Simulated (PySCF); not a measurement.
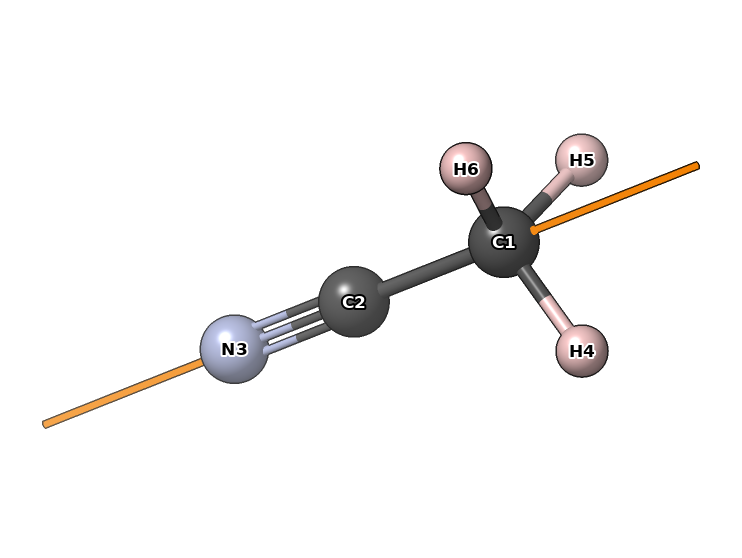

A line through the centre of mass is drawn in. Depth is shown by fading: the farther an atom, the more it takes the colour of the background. The geometry was computed by an optimisation with PBE0-D3(BJ)/def2-SVP. No frequency run is at hand to confirm it as a minimum.

### Is the line a proper rotation axis of the structure, and of what order?

Yes, a C3 axis. A turn by 120° leaves C1, C2, N3 in place and moves H4 → H6 → H5 → H4. The point group is C3v.

Cost: the PBE0-D3(BJ)/def2-SVP geometry optimisation behind this (6 atoms in its input) took 3.2 s on one thread (processor not recorded).
